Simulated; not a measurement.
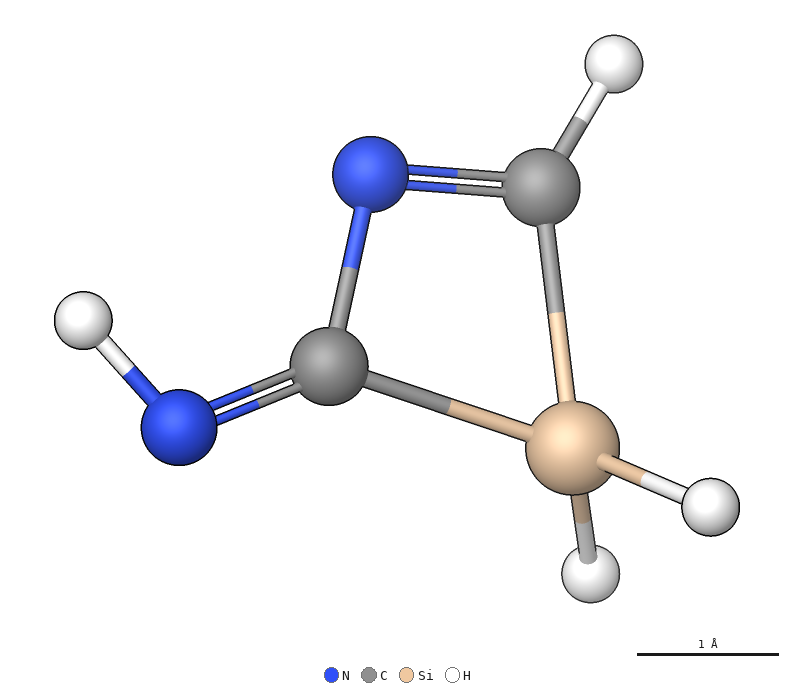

The structure as it stands in the input.

Input:

```yaml
crystal:
  periodic: [false, false, false]
  atoms:
    - {symbol: N, position_ang: [-0.139981, 2.069642, 0.535398]}
    - {symbol: C, position_ang: [0.008722, 0.879756, 0.171678]}
    - {symbol: N, position_ang: [0.972591, 0.361326, -0.781143]}
    - {symbol: C, position_ang: [0.705842, -0.902007, -0.791918]}
    - {symbol: Si, position_ang: [-0.703969, -0.858284, 0.462280]}
    - {symbol: H, position_ang: [0.535078, 2.673152, 0.056706]}
    - {symbol: H, position_ang: [1.272318, -1.581347, -1.424974]}
    - {symbol: H, position_ang: [-2.074796, -1.169052, -0.020893]}
    - {symbol: H, position_ang: [-0.487406, -1.519584, 1.775667]}
basis:
  gaussian: {orbitals: "6-31G*"}
hamiltonian: {xc: {name: PBE}}
md: {timestep: 2 fs, n_steps: 30, ensemble: nvt_langevin, temperature: 500, initial_velocities: maxwell_boltzmann, friction: 0.01, seed: 351}
```

Command:

```sh
dft run in.yaml --threads 2 --pin off --events-out ev --progress --plain --max-ram 4352MiB
```

Result (its end):

```
mean field -12983.40562648 eV, -477.1313563049 hartree, gradient 1.7e-5 eV, S^2 0.000000; 0 other end points of the search recorded, 0 dependent functions left out
the calculation of the forces begins
reference -12983.40565700 eV, -477.1313574264 hartree; 22, 22 occupied and 65, 65 virtual orbitals, 1060 factors
1060 factors; their error is unknown
mean field -12983.40562648 eV, -477.1313563049 hartree, gradient 1.7e-5 eV, S^2 0.000000; 1 other end points of the search recorded, 0 dependent functions left out
the calculation of the forces begins
reference -12983.40565700 eV, -477.1313574264 hartree; 22, 22 occupied and 65, 65 virtual orbitals, 1060 factors
md step    30: t =    60.00 fs  T =   348.5 K  F+E_penalty+E_count = -12983.40562648 eV  E_kin = 0.405444 eV  (53 SCF iters)
Total energy: -12983.40565700 eV, -477.1313574264 hartree
Atom 0 at    -0.237070     2.016335     0.706539 Å, force     1.209999     1.873308     0.849725 eV/Å
Atom 1 at     0.093090     0.845205     0.357798 Å, force    -0.692176    -0.049393    -1.471201 eV/Å
Atom 2 at     0.883895     0.380588    -0.803163 Å, force     1.038932     0.418289    -0.270204 eV/Å
Atom 3 at     0.561925    -0.883682    -0.942071 Å, force    -0.370298     0.879742     1.619183 eV/Å
Atom 4 at    -0.518097    -0.942773     0.623316 Å, force    -0.181868    -0.505651     0.212066 eV/Å
Atom 5 at     0.349093     2.901074     0.383491 Å, force    -1.095907    -2.240476    -0.167353 eV/Å
Atom 6 at     1.076505    -1.527973    -1.628609 Å, force     0.173135    -0.344130    -0.883948 eV/Å
Atom 7 at    -1.981788    -1.337402     0.554014 Å, force     0.210950     0.007182     0.148821 eV/Å
Atom 8 at     0.212923    -1.637465     1.752252 Å, force    -0.292767    -0.038871    -0.037089 eV/Å
Dipole moment:     0.042501    -0.339604    -0.089515 e Å
```

Self-consistency was reached.

The run behind this (9 atoms in its input) took 47 s of wall time on 2 threads of Arm Neoverse V1. The host was shared with other jobs. The program was a development build.
